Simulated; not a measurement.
# C3FZn (charge −1, triplet): what the fields show

```yaml
atoms:
  - { symbol: C, position_ang: [0.0000, 0.0000, -0.3009] }
  - { symbol: C, position_ang: [0.0000, 0.0000, -1.5984] }
  - { symbol: C, position_ang: [0.0000, 0.0000, -2.9118] }
  - { symbol: F, position_ang: [0.0000, 0.0000, 3.2993] }
  - { symbol: Zn, position_ang: [0.0000, 0.0000, 1.5117] }
```

Geometry: PBE0-D3(BJ)/def2-SVPD.

The calculation used an electronic-structure code, isolated molecule in a Gaussian basis; Kohn-Sham density functional theory, functional PBE0.

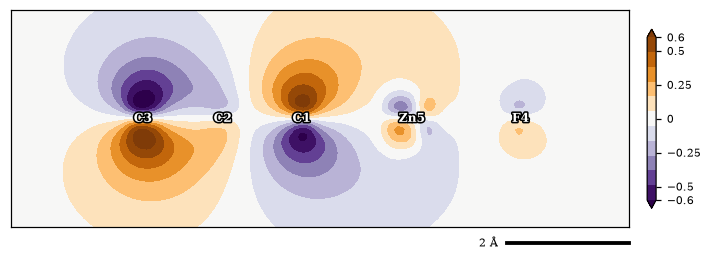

Figure 1. The HOMO (α) on a plane that holds the molecular axis (values in Å⁻³ᐟ²; the overall sign is arbitrary).

Where does this orbital lie, and at what energy?

Answer. It lies mainly on C3 (about 40 %), C1 (about 30 %), Zn5 (about 15 %) and C2 (about 15 %); it vanishes on the molecular axis (π type). It is one of a degenerate set, so its orientation is arbitrary. Its energy is −0.69 eV.

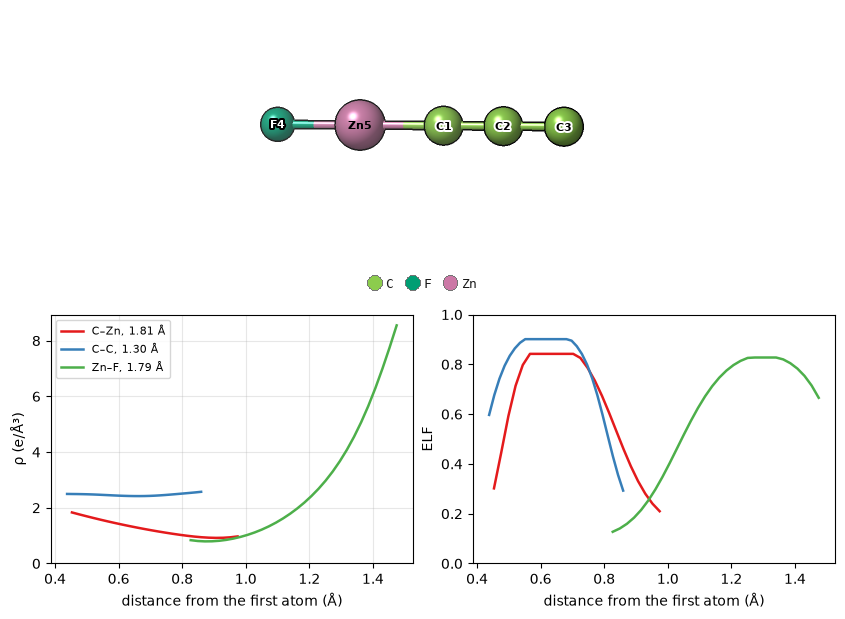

Figure 2. Electron density and electron localisation function along straight lines between neighbouring atoms. The curves leave out the atomic cores. The structure is drawn too.

What can be read from the curves?

Answer. C–Zn (1.81 Å): ρ at the midpoint is about 0.92 e/Å³; the ELF peaks at about 0.85 in the valence shell of C, 0.6 Å from its nucleus, and is about 0.35 at the midpoint.
C–C (1.30 Å): ρ is about 2.4 e/Å³ halfway; the ELF peaks at about 0.90 between the atoms: a short, multiple covalent bond.
Zn–F (1.79 Å): the density is about 0.8 e/Å³ at the midpoint; the ELF peaks at about 0.85 in the valence shell of F, 0.5 Å from its nucleus, and is about 0.20 at the midpoint.

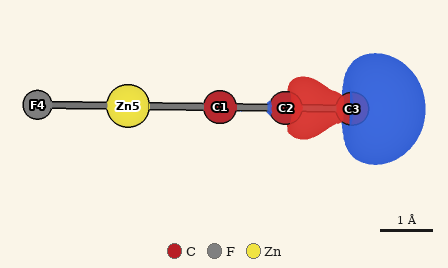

Figure 3. The HOMO (β) at ±0.2 Å⁻³ᐟ² (red and blue are the two phases), seen from one side.

Describe this orbital and give its energy.

Answer. Its weight (Hirshfeld) is mainly on C3 (about 85 %) and C2 (about 10 %); it is of σ type. Its energy is −2.15 eV.

Timing: the run behind this (5 atoms in its input) took 9 s of wall time on 2 threads of Arm Neoverse V2. The command was `dft run input.yaml --threads 2 --pin off --max-ram 4350MiB --events-out events.jsonl --progress --plain --runs-dir runs`. The host was shared with other jobs. The program was a development build.
